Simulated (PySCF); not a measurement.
NMR shielding calculation of C₇H₁₀N₂

The run: NMR shielding calculation of C₇H₁₀N₂. Method and program: GIAO PBE0/pcSseg-1 NMR shielding, non-relativistic, gas phase (PySCF 2.14.0).

The geometry comes from this level: GFN2-xTB. Figures and captions count atoms from 1; the log counts them from 0 in places.

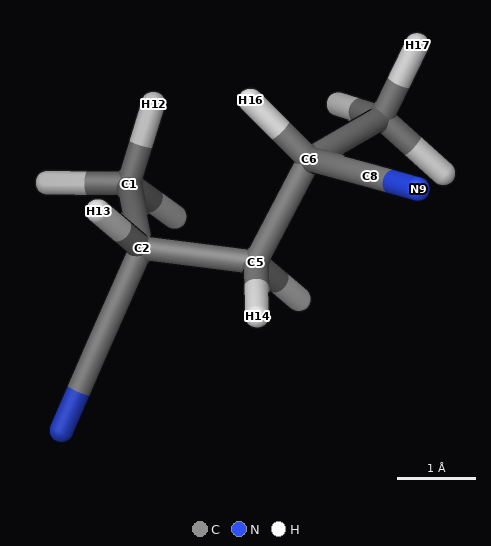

Fig. 1: The structure as given in the input (stick view, seen at a tilt; atoms are numbered from 1 in the order of the input). Bond lengths as drawn: C–C 1.45 to 1.54 Å, C–H 1.09 to 1.10 Å and C–N 1.14 Å.

Key numbers:

| quantity | value |
| --- | --- |
| outcome | converged |
| total energy | −381.732284 hartree |
| HOMO | −9.46 eV |
| LUMO | 0.11 eV |
| dipole moment | 4.99 D |
| isotropic shielding, C | 59.3 to 167.1 ppm |
| isotropic shielding, N | −31.5 to −31.2 ppm |
| isotropic shielding, H | 29.1 to 30.7 ppm |
| hardware | 1 CPU thread, shared host |
| wall time | 26 s |
| peak memory | 1.1 GiB |

Input file:
```
{"job": {"xc": "PBE0", "basis": "pcSseg-1", "kind": "nmr", "pop": false}, "charge": 0, "multiplicity": 1}
C      1.190416     1.295166    -0.795120
C      1.065740    -0.231430    -0.801743
C      2.392835    -0.808876    -0.768022
N      3.444324    -1.254062    -0.728289
C      0.267292    -0.788147     0.388960
C     -1.213401    -0.350530     0.386591
C     -1.505804     0.776979     1.382677
C     -2.044624    -1.487558     0.718997
N     -2.693847    -2.388269     0.989300
H      1.610750     1.637756     0.148392
H      1.847365     1.620908    -1.599200
H      0.218476     1.759773    -0.941582
H      0.593846    -0.555249    -1.738962
H      0.323267    -1.880282     0.355353
H      0.737950    -0.467150     1.321015
H     -1.503013    -0.030225    -0.622383
H     -2.556226     1.058000     1.337817
H     -0.902026     1.652219     1.158466
H     -1.283124     0.450228     2.396535
```

The first line tells a small driver script what to run in PySCF; the rest is the geometry in Å.

Launch command:
```bash
OMP_NUM_THREADS=1 python <driver script> task.json out
```

What the program printed:
```
coarse grid: 15928 points
cycle   1  E = -381.5875840253  dE =  1.103e+00  |g| = 6.032e-01  |ddm| = 3.899e+00
cycle   2  E = -381.3299554332  dE =  2.576e-01  |g| = 1.255e+00  |ddm| = 1.595e+00
cycle   3  E = -381.6738835981  dE = -3.439e-01  |g| = 1.489e-01  |ddm| = 1.060e+00
cycle   4  E = -381.6788901837  dE = -5.007e-03  |g| = 4.532e-02  |ddm| = 1.329e-01
cycle   5  E = -381.6793569513  dE = -4.668e-04  |g| = 1.026e-02  |ddm| = 5.030e-02
cycle   6  E = -381.6793827517  dE = -2.580e-05  |g| = 1.285e-03  |ddm| = 1.195e-02
cycle   7  E = -381.6793830773  dE = -3.256e-07  |g| = 5.003e-04  |ddm| = 1.646e-03
final grid: 154160 points
cycle   8  E = -381.7322663981  dE = -5.957e-05  |g| = 8.254e-03  |ddm| = 4.065e-02
cycle   9  E = -381.7322650976  dE =  1.300e-06  |g| = 8.646e-03  |ddm| = 1.421e-02
cycle  10  E = -381.7322836167  dE = -1.852e-05  |g| = 1.164e-03  |ddm| = 7.125e-03
cycle  11  E = -381.7322838660  dE = -2.493e-07  |g| = 5.671e-04  |ddm| = 1.404e-03
cycle  12  E = -381.7322839293  dE = -6.334e-08  |g| = 1.390e-04  |ddm| = 4.438e-04
cycle  13  E = -381.7322839336  dE = -4.281e-09  |g| = 2.340e-05  |ddm| = 1.185e-04
cycle  14  E = -381.7322839337  dE = -7.356e-11  |g| = 1.484e-05  |ddm| = 2.721e-05
```

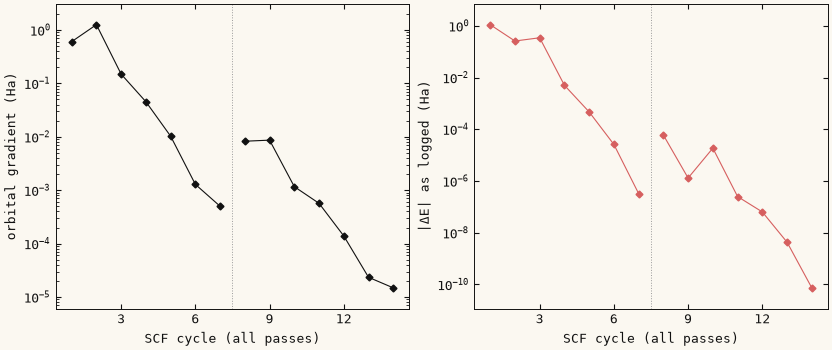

Fig. 2: Convergence of the self-consistent field: orbital gradient and size of the energy change against the SCF cycle. The dotted line marks the change from a coarse to the final integration grid. The first 7 cycles use a coarse grid, the final grid takes over at cycle 8, and the field converges after 14 cycles in all.

```
converged SCF energy = -381.7322839337

GIAO shielding tensors (ppm)
atom      isotropic    diamagn.    paramagn.     s11        s22        s33       span
  0 C      167.108     247.117     -80.009    155.147    162.965    183.212     28.064
  1 C      160.166     246.398     -86.232    148.638    157.336    174.525     25.887
  2 C       60.446     259.972    -199.525    -62.624    -52.973    296.936    359.560
  3 N      -31.511     340.082    -371.593   -197.659   -185.378    288.506    486.165
  4 C      143.649     247.864    -104.216    132.684    134.651    163.611     30.927
  5 C      162.903     244.911     -82.008    155.641    157.717    175.351     19.710
  6 C      163.494     245.477     -81.983    147.284    158.145    185.052     37.768
  7 C       59.349     260.130    -200.781    -66.671    -52.796    297.513    364.184
  8 N      -31.158     339.937    -371.096   -198.191   -178.319    283.035    481.227
  9 H       30.667      30.017       0.650     27.347     28.929     35.725      8.378
 10 H       30.089      28.187       1.901     25.523     27.636     37.108     11.585
 11 H       30.536      30.647      -0.112     25.624     30.290     35.693     10.069
 12 H       29.398      29.906      -0.507     25.990     28.044     34.161      8.171
 13 H       29.109      32.289      -3.180     23.502     30.648     33.177      9.675
 14 H       30.178      32.426      -2.248     26.651     31.018     32.865      6.214
 15 H       29.767      30.648      -0.881     26.075     29.864     33.363      7.287
 16 H       30.183      27.723       2.460     25.733     27.377     37.439     11.707
 17 H       30.486      30.152       0.334     25.197     30.793     35.468     10.271
 18 H       30.325      29.072       1.253     27.115     28.212     35.647      8.532
```

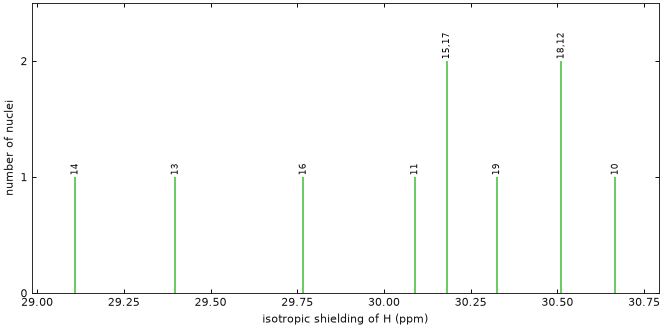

Fig. 3: Isotropic shieldings of the hydrogen nuclei in this fixed geometry, labelled by atom number; shielding grows to the right, so chemical shift grows to the left. The least shielded is H14 (29.1 ppm), the most shielded H10 (30.7 ppm).

Hardware: one thread of Arm Neoverse V2. The machine was shared with other jobs.
